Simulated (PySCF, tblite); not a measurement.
# C4H4O2: tautomers, NMR shifts, part 3 of 4

tblite 0.8.0 and PySCF 2.14.0. Atoms count from 0. Earlier steps stand in the parts before.

### Step 22. Single point (C₄H₄O₂, O=C1C=C[C@H]1O): wB97X-D3(BJ)/def2-TZVP

Geometry: PBE0-D3(BJ)/def2-SVP.

What the job is given:

```
{"job": {"kind": "sp", "xc": "wB97X", "basis": "def2-TZVP", "d3": "d3bj", "grid": 2}, "charge": 0, "multiplicity": 1}
O      2.190016    -0.168456     0.512499
C      1.041196    -0.309935     0.212321
C     -0.081103    -1.207377     0.612845
C     -0.981494    -0.456740    -0.058666
C      0.033907     0.507489    -0.665227
O     -0.092940     1.869167    -0.456814
H     -0.150397    -2.117754     1.211786
H     -2.068595    -0.511344    -0.155159
H      0.185643     0.357572    -1.747656
H     -0.058709     2.042823     0.491200
```

What it wrote:

```text
coarse grid: 9000 points
cycle   1  E = -305.2325722134  dE =  1.347e+00  |g| = 9.890e-01  |ddm| = 2.612e+00
cycle   2  E = -305.0661966413  dE =  1.664e-01  |g| = 1.446e+00  |ddm| = 1.960e+00
cycle   3  E = -305.4276839807  dE = -3.615e-01  |g| = 9.965e-02  |ddm| = 1.270e+00
cycle   4  E = -305.4292180704  dE = -1.534e-03  |g| = 6.553e-02  |ddm| = 1.060e-01
cycle   5  E = -305.4299905123  dE = -7.724e-04  |g| = 1.198e-02  |ddm| = 6.607e-02
cycle   6  E = -305.4300491012  dE = -5.859e-05  |g| = 3.789e-03  |ddm| = 2.404e-02
cycle   7  E = -305.4300581014  dE = -9.000e-06  |g| = 1.503e-03  |ddm| = 1.225e-02
final grid: 88736 points
cycle   8  E = -305.4234899527  dE = -4.348e-05  |g| = 6.425e-03  |ddm| = 4.840e-02
cycle   9  E = -305.4234856221  dE =  4.331e-06  |g| = 8.316e-03  |ddm| = 8.313e-03
cycle  10  E = -305.4234971023  dE = -1.148e-05  |g| = 5.426e-04  |ddm| = 5.565e-03
cycle  11  E = -305.4234971621  dE = -5.979e-08  |g| = 3.554e-04  |ddm| = 6.477e-04
cycle  12  E = -305.4234971900  dE = -2.793e-08  |g| = 7.040e-05  |ddm| = 4.646e-04
cycle  13  E = -305.4234971933  dE = -3.302e-09  |g| = 3.721e-05  |ddm| = 1.973e-04
converged SCF energy = -305.4234971933
```

It took 9.3 s on 1 thread of Arm Neoverse V1, shared host; peak memory 0.7 GiB.

### Step 23. Single point (C₄H₄O₂, O=C1C=C[C@H]1O): wB97X-D3(BJ)/def2-TZVP in 1,4-dioxane

Geometry: PBE0-D3(BJ)/def2-SVP.

The job, as its differences from that of step 22:

```diff
@@ -1,2 +1,2 @@
-{"job": {"kind": "sp", "xc": "wB97X", "basis": "def2-TZVP", "d3": "d3bj", "grid": 2}, "charge": 0, "multiplicity": 1}
+{"job": {"kind": "sp", "xc": "wB97X", "basis": "def2-TZVP", "d3": "d3bj", "grid": 2, "solvent": "1,4-dioxane"}, "charge": 0, "multiplicity": 1}
 O      2.190016    -0.168456     0.512499
```

What it wrote:

```text
final grid: 88736 points
cycle   1  E = -305.4296663469  dE = -3.425e-04  |g| = 2.206e-02  |ddm| = 1.277e-01
cycle   2  E = -305.4296379115  dE =  2.844e-05  |g| = 2.753e-02  |ddm| = 4.328e-02
cycle   3  E = -305.4297656549  dE = -1.277e-04  |g| = 2.183e-03  |ddm| = 1.725e-02
cycle   4  E = -305.4297675303  dE = -1.875e-06  |g| = 1.204e-03  |ddm| = 6.912e-03
cycle   5  E = -305.4297679997  dE = -4.694e-07  |g| = 3.141e-04  |ddm| = 2.942e-03
cycle   6  E = -305.4297680428  dE = -4.312e-08  |g| = 1.317e-04  |ddm| = 1.099e-03
cycle   7  E = -305.4297680504  dE = -7.569e-09  |g| = 5.073e-05  |ddm| = 3.565e-04
converged SCF energy = -305.4297680504
```

It took 8.7 s on 1 thread of Arm Neoverse V1, shared host; peak memory 0.78 GiB.

### Step 24. Single point (C₄H₄O₂, O=C1C=C[C@H]1O): wB97X-D3(BJ)/def2-TZVP in toluene

Geometry: PBE0-D3(BJ)/def2-SVP.

The job, as its differences from that of step 23:

```diff
@@ -1,2 +1,2 @@
-{"job": {"kind": "sp", "xc": "wB97X", "basis": "def2-TZVP", "d3": "d3bj", "grid": 2, "solvent": "1,4-dioxane"}, "charge": 0, "multiplicity": 1}
+{"job": {"kind": "sp", "xc": "wB97X", "basis": "def2-TZVP", "d3": "d3bj", "grid": 2, "solvent": "toluene"}, "charge": 0, "multiplicity": 1}
 O      2.190016    -0.168456     0.512499
```

What it wrote:

```text
final grid: 88736 points
cycle   1  E = -305.4301169322  dE = -3.937e-04  |g| = 2.347e-02  |ddm| = 1.365e-01
cycle   2  E = -305.4300867195  dE =  3.021e-05  |g| = 2.916e-02  |ddm| = 4.602e-02
cycle   3  E = -305.4302299995  dE = -1.433e-04  |g| = 2.362e-03  |ddm| = 1.824e-02
cycle   4  E = -305.4302322304  dE = -2.231e-06  |g| = 1.295e-03  |ddm| = 7.551e-03
cycle   5  E = -305.4302327743  dE = -5.438e-07  |g| = 3.367e-04  |ddm| = 3.146e-03
cycle   6  E = -305.4302328242  dE = -4.989e-08  |g| = 1.410e-04  |ddm| = 1.175e-03
cycle   7  E = -305.4302328330  dE = -8.813e-09  |g| = 5.498e-05  |ddm| = 3.854e-04
converged SCF energy = -305.4302328330
```

It took 8.6 s on 1 thread of Arm Neoverse V1, shared host; peak memory 0.8 GiB.

### Step 25. Single point (C4H4O2, O=C1C=C[C@H]1O): wB97X-D3(BJ)/def2-TZVP in ethanol

Geometry: PBE0-D3(BJ)/def2-SVP.

The job, as its differences from that of step 24:

```diff
@@ -1,2 +1,2 @@
-{"job": {"kind": "sp", "xc": "wB97X", "basis": "def2-TZVP", "d3": "d3bj", "grid": 2, "solvent": "toluene"}, "charge": 0, "multiplicity": 1}
+{"job": {"kind": "sp", "xc": "wB97X", "basis": "def2-TZVP", "d3": "d3bj", "grid": 2, "solvent": "ethanol"}, "charge": 0, "multiplicity": 1}
 O      2.190016    -0.168456     0.512499
```

What it wrote:

```text
final grid: 88736 points
cycle   1  E = -305.4370097511  dE = -1.576e-03  |g| = 4.268e-02  |ddm| = 2.645e-01
cycle   2  E = -305.4370142585  dE = -4.507e-06  |g| = 4.954e-02  |ddm| = 9.151e-02
cycle   3  E = -305.4374313035  dE = -4.170e-04  |g| = 5.576e-03  |ddm| = 3.067e-02
cycle   4  E = -305.4374470003  dE = -1.570e-05  |g| = 2.702e-03  |ddm| = 2.140e-02
cycle   5  E = -305.4374494578  dE = -2.458e-06  |g| = 6.988e-04  |ddm| = 6.379e-03
cycle   6  E = -305.4374497036  dE = -2.458e-07  |g| = 2.898e-04  |ddm| = 2.412e-03
cycle   7  E = -305.4374497515  dE = -4.790e-08  |g| = 1.316e-04  |ddm| = 9.166e-04
cycle   8  E = -305.4374497611  dE = -9.616e-09  |g| = 2.429e-05  |ddm| = 4.422e-04
converged SCF energy = -305.4374497611
```

It took 9.5 s on 1 thread of Arm Neoverse V1, shared host; peak memory 0.8 GiB.

### Step 26. Tautomers: wB97X-D3(BJ)/def2-TZVP

This step combines the energies above: geometries from PBE0-D3(BJ)/def2-SVP, zero-point and thermal terms from PBE0-D3(BJ)/def2-SVP.

What the job is given:

```
{"job": {"kind": "ta", "tautomers": ["OC1=C(O)C=C1", "O=C1CC=C1O", "O=C1C=CC1O", "OC1=CC=C1O"], "geom": {"xc": "PBE0", "basis": "def2-SVP", "d3": "d3bj", "grid": 1}, "hess": 1, "level": {"xc": "wB97X", "basis": "def2-TZVP", "d3": "d3bj", "solvents": ["1,4-dioxane", "toluene", "ethanol"]}}, "charge": 0, "multiplicity": 1}
O      2.286287     0.513389     0.527000
C      1.161965     0.211381     0.282116
C     -0.007530     0.867708    -0.471683
C     -0.916331    -0.329895    -0.135237
C      0.242124    -1.019713     0.606162
O      0.383875    -2.052226     1.179726
H     -0.302389     1.836972    -0.042822
H      0.211715     1.016533    -1.539748
H     -1.287136    -0.913937    -0.990712
H     -1.767629    -0.112590     0.527393
```

Output (the driver's rows laid out field by field):

```text
tautomers, wB97X-D3(BJ)/def2-TZVP // PBE0-D3(BJ)/def2-SVP

row 1
  formula                 C4H4O2
  charge                  0
  multiplicity            1
  smiles                  O=C1CCC1=O
  kept                    yes
  pieces                  1
  point_group             C2
  electronic              0.0
  enthalpy                0.0
  free_energy             0.0
  solution                1,4-dioxane 0.0, toluene 0.0, ethanol 0.0
  share_gas               1.0
  share_solution          1,4-dioxane 1.0, toluene 1.0, ethanol 1.0

row 2
  formula                 C4H4O2
  charge                  0
  multiplicity            1
  smiles                  O=C1CC=C1O
  kept                    yes
  pieces                  1
  point_group             Cs
  electronic              44.86
  enthalpy                48.22
  free_energy             47.77
  solution                1,4-dioxane 45.16, toluene 44.95, ethanol 41.34
  share_gas               4.276e-09
  share_solution          1,4-dioxane 1.225e-08, toluene 1.334e-08, ethanol 5.722e-08

row 3
  formula                 C4H4O2
  charge                  0
  multiplicity            1
  smiles                  O=C1C=C[C@H]1O
  kept                    yes
  pieces                  1
  point_group             C1
  electronic              66.38
  enthalpy                69.57
  free_energy             68.4
  solution                1,4-dioxane 65.71, toluene 65.52, ethanol 62.48
  share_gas               1.04e-12
  share_solution          1,4-dioxane 3.077e-12, toluene 3.322e-12, ethanol 1.132e-11
```

Wall time 8.9 min (1 thread of Arm Neoverse V1, shared host); peak memory 0.8 GiB.

Energies above the first form (kJ/mol, gas phase, 298 K for the thermal columns):

```
   no.        tautomer  electronic  enthalpy  free energy
form 0      O=C1CCC1=O         0.0       0.0          0.0
form 1      O=C1CC=C1O        44.9      48.2         47.8
form 2  O=C1C=C[C@H]1O        66.4      69.6         68.4
```

Free energies in a continuum (kJ/mol, same sign): 1,4-dioxane: form 0 0.0, form 1 45.2, form 2 65.7; ethanol: form 0 0.0, form 1 41.3, form 2 62.5; toluene: form 0 0.0, form 1 45.0, form 2 65.5.

Shares at 298 K in the gas phase: 0: 100 %, 1: 0 %, 2: 0 %.

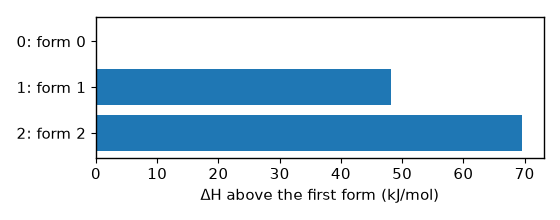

Energies above the first form, as enthalpies.

### Step 27. NMR shifts: GIAO PBE0/pcSseg-1

What the job is given:

```
{"job": {"kind": "nmr", "xc": "PBE0", "basis": "pcSseg-1", "pop": false}, "charge": 0, "multiplicity": 1}
O      2.286287     0.513389     0.527000
C      1.161965     0.211381     0.282116
C     -0.007530     0.867708    -0.471683
C     -0.916331    -0.329895    -0.135237
C      0.242124    -1.019713     0.606162
O      0.383875    -2.052226     1.179726
H     -0.302389     1.836972    -0.042822
H      0.211715     1.016533    -1.539748
H     -1.287136    -0.913937    -0.990712
H     -1.767629    -0.112590     0.527393
```

With the program's defaults for keys left out, this is: GIAO PBE0/pcSseg-1 NMR shielding, non-relativistic, gas phase.

What it wrote:

```text
coarse grid: 9000 points
cycle   1  E = -304.5939106796  dE =  1.096e+00  |g| = 1.029e+00  |ddm| = 3.031e+00
cycle   2  E = -303.6565866206  dE =  9.373e-01  |g| = 2.477e+00  |ddm| = 2.781e+00
cycle   3  E = -304.7973920296  dE = -1.141e+00  |g| = 1.530e-01  |ddm| = 2.064e+00
cycle   4  E = -304.8014171310  dE = -4.025e-03  |g| = 8.637e-02  |ddm| = 1.755e-01
cycle   5  E = -304.8031052952  dE = -1.688e-03  |g| = 1.477e-02  |ddm| = 6.996e-02
cycle   6  E = -304.8031502486  dE = -4.495e-05  |g| = 4.556e-03  |ddm| = 1.492e-02
cycle   7  E = -304.8031546539  dE = -4.405e-06  |g| = 7.477e-04  |ddm| = 6.313e-03
final grid: 88736 points
cycle   8  E = -304.8612163771  dE =  8.744e-06  |g| = 1.531e-02  |ddm| = 2.010e-02
cycle   9  E = -304.8610420649  dE =  1.743e-04  |g| = 3.415e-02  |ddm| = 3.125e-02
cycle  10  E = -304.8612596620  dE = -2.176e-04  |g| = 1.156e-03  |ddm| = 2.240e-02
cycle  11  E = -304.8612599448  dE = -2.828e-07  |g| = 1.989e-04  |ddm| = 8.633e-04
cycle  12  E = -304.8612599544  dE = -9.601e-09  |g| = 4.765e-05  |ddm| = 2.852e-04
cycle  13  E = -304.8612599549  dE = -4.603e-10  |g| = 2.241e-05  |ddm| = 6.820e-05
converged SCF energy = -304.8612599549

GIAO shielding tensors (ppm)
atom      isotropic    diamagn.    paramagn.     s11        s22        s33       span
  0 O     -421.265     397.133    -818.399  -1254.507   -295.617    286.328   1540.835
  1 C      -28.723     252.297    -281.020   -110.029    -14.972     38.832    148.861
  2 C      141.020     253.290    -112.270    122.532    133.968    166.559     44.027
  3 C      141.022     253.281    -112.260    122.538    133.963    166.563     44.026
  4 C      -28.689     252.271    -280.960   -109.930    -14.947     38.809    148.738
  5 O     -421.179     397.143    -818.322  -1254.266   -295.549    286.279   1540.544
  6 H       28.433      28.876      -0.442     25.043     27.394     32.863      7.821
  7 H       28.441      28.872      -0.431     25.042     27.392     32.889      7.847
  8 H       28.430      28.867      -0.437     25.037     27.384     32.869      7.832
  9 H       28.443      28.891      -0.448     25.047     27.399     32.883      7.836
```

Run time: 7.2 s. Hardware: 1 thread of Arm Neoverse V1, shared host.

The references, computed at this level on geometries of the same kind, shield at (ppm): ¹H TMS 31.27, ¹³C TMS 184.4, ¹⁷O H2O 334.6. Their shielding less the atom's gives the shift. The references are single molecules in the gas phase, so shifts against H2O, NH3, PH3, H3PO4 or CFCl3 are not on the usual liquid scales and can be off by tens of ppm. Atoms listed in one row are averaged.

```
         atoms                             environment  σ (ppm)  δ (ppm)  δ scaled to CDCl3
        C1, C4                  ketone carbonyl carbon    -28.7    213.1              206.4
        C2, C3                 sp3 CH2 α to a carbonyl    141.0     43.4               41.6
H6, H7, H8, H9  hydrogen on an sp3 CH2 α to a carbonyl    28.44     2.83               2.90
        O0, O5                           ketone oxygen   -421.2    755.8                  –
```

The scaled column applies a straight-line fit of computed shieldings to shifts measured in CDCl3 (root-mean-square error 0.21 ppm for H, 2.0 ppm for C).

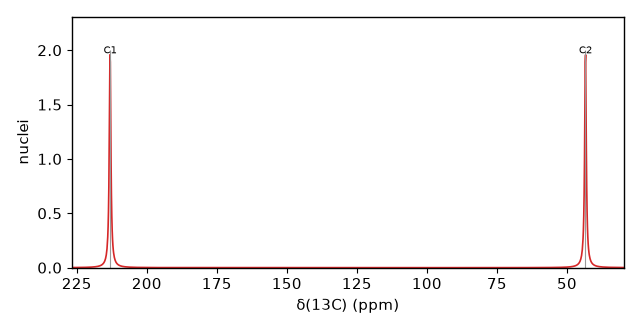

¹³C lines at the computed shifts, without couplings. Lines are broadened to a width of 0.68 ppm (Lorentzian).

Ring of atoms C1, C2, C3, C4: NICS(0) 17.9, NICS(1) -0.5, NICS(1)zz -3.4 ppm (means of both faces).

### Step 28. NMR shifts (C₄H₄O₂, O=C1CC=C1O): GIAO PBE0/pcSseg-1

What the job is given:

```
{"job": {"kind": "nmr", "xc": "PBE0", "basis": "pcSseg-1", "pop": false}, "charge": 0, "multiplicity": 1}
O     -0.566198     1.899546    -1.220429
C     -0.362626     0.901080    -0.598177
C     -1.243635    -0.263693    -0.078288
C      0.067800    -0.795676     0.476014
C      0.823890     0.230461     0.013508
O      2.096954     0.604102     0.026109
H     -1.723024    -0.857437    -0.874577
H     -2.008527     0.038890     0.656413
H      0.299415    -1.696267     1.046695
H      2.625971    -0.046932     0.503154
```

Method: GIAO PBE0/pcSseg-1 NMR shielding, non-relativistic, gas phase.

What it wrote:

```text
coarse grid: 9000 points
cycle   1  E = -304.6381235260  dE =  1.184e+00  |g| = 8.865e-01  |ddm| = 3.055e+00
cycle   2  E = -304.1539359153  dE =  4.842e-01  |g| = 1.815e+00  |ddm| = 2.586e+00
cycle   3  E = -304.7776738352  dE = -6.237e-01  |g| = 2.251e-01  |ddm| = 2.009e+00
cycle   4  E = -304.7880747192  dE = -1.040e-02  |g| = 8.219e-02  |ddm| = 2.226e-01
cycle   5  E = -304.7893557996  dE = -1.281e-03  |g| = 2.965e-02  |ddm| = 8.173e-02
cycle   6  E = -304.7895558992  dE = -2.001e-04  |g| = 9.047e-03  |ddm| = 3.178e-02
cycle   7  E = -304.7895728441  dE = -1.694e-05  |g| = 3.362e-03  |ddm| = 8.542e-03
cycle   8  E = -304.7895748829  dE = -2.039e-06  |g| = 6.474e-04  |ddm| = 3.340e-03
final grid: 88736 points
cycle   9  E = -304.8459620427  dE =  5.269e-07  |g| = 1.339e-02  |ddm| = 2.245e-02
cycle  10  E = -304.8458441607  dE =  1.179e-04  |g| = 2.799e-02  |ddm| = 2.903e-02
cycle  11  E = -304.8459958525  dE = -1.517e-04  |g| = 1.779e-03  |ddm| = 2.138e-02
cycle  12  E = -304.8459965078  dE = -6.554e-07  |g| = 2.443e-04  |ddm| = 1.608e-03
cycle  13  E = -304.8459965161  dE = -8.257e-09  |g| = 1.088e-04  |ddm| = 2.198e-04
cycle  14  E = -304.8459965187  dE = -2.634e-09  |g| = 2.041e-05  |ddm| = 9.273e-05
cycle  15  E = -304.8459965188  dE = -7.117e-11  |g| = 1.330e-05  |ddm| = 2.918e-05
converged SCF energy = -304.8459965188

GIAO shielding tensors (ppm)
atom      isotropic    diamagn.    paramagn.     s11        s22        s33       span
  0 O     -277.081     396.892    -673.973   -824.727   -328.491    321.975   1146.702
  1 C       -2.198     247.868    -250.066    -88.690      9.259     72.835    161.525
  2 C      142.567     251.538    -108.972    128.806    144.849    154.046     25.240
  3 C       54.002     258.637    -204.635    -53.274     65.205    150.077    203.351
  4 C       23.824     255.471    -231.646    -70.946     57.434     84.984    155.930
  5 O      211.710     386.272    -174.562    127.848    241.629    265.653    137.806
  6 H       28.541      28.670      -0.130     25.684     27.033     32.905      7.221
  7 H       28.541      28.671      -0.130     25.685     27.025     32.915      7.230
  8 H       24.597      31.224      -6.627     21.215     25.141     27.434      6.218
  9 H       27.188      30.861      -3.673     20.457     25.002     36.105     15.648
```

Wall time 7.2 s (1 thread of Arm Neoverse V1, shared host).

Shifts follow as δ = σ(reference) − σ, with reference shieldings (ppm) from runs at the same level and on the same kind of geometry: ¹H TMS 31.27, ¹³C TMS 184.4, ¹⁷O H2O 334.6. The references are single molecules in the gas phase, so shifts against H2O, NH3, PH3, H3PO4 or CFCl3 are not on the usual liquid scales and can be off by tens of ppm. Atoms listed in one row are averaged.

```
 atoms                               environment  σ (ppm)  δ (ppm)  δ scaled to CDCl3
    C1                    ketone carbonyl carbon     -2.2    186.6              180.7
    C4              alkene carbon bearing oxygen     23.8    160.6              155.4
    C3                β carbon of a C=C–C=O unit     54.0    130.4              126.1
    C2                   sp3 CH2 α to a carbonyl    142.6     41.8               40.1
    H8  hydrogen on a β carbon of a C=C–C=O unit    24.60     6.67               6.54
    H9                hydrogen on an enol oxygen    27.19     4.08                  –
H6, H7    hydrogen on an sp3 CH2 α to a carbonyl    28.54     2.73               2.80
    O0                             ketone oxygen   -277.1    611.6                  –
    O5                               enol oxygen    211.7    122.9                  –
```

The scaled column applies a straight-line fit of computed shieldings to shifts measured in CDCl3 (root-mean-square error 0.21 ppm for H, 2.0 ppm for C).

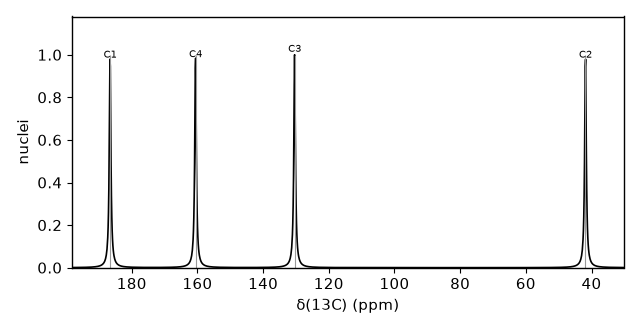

¹³C lines at the computed shifts, without couplings. Lines are broadened to a width of 0.58 ppm (Lorentzian).

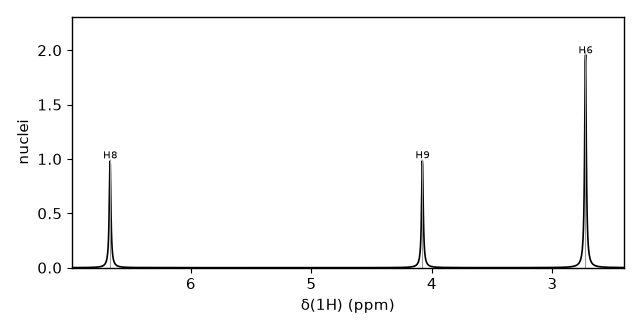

¹H lines at the computed shifts, without couplings. Lines are broadened to a width of 0.02 ppm (Lorentzian).

Ring of atoms C1, C2, C3, C4: NICS(0) -0.7, NICS(1) -2.8, NICS(1)zz -0.6 ppm (means of both faces).

(Part 3 of 4 ends here.)
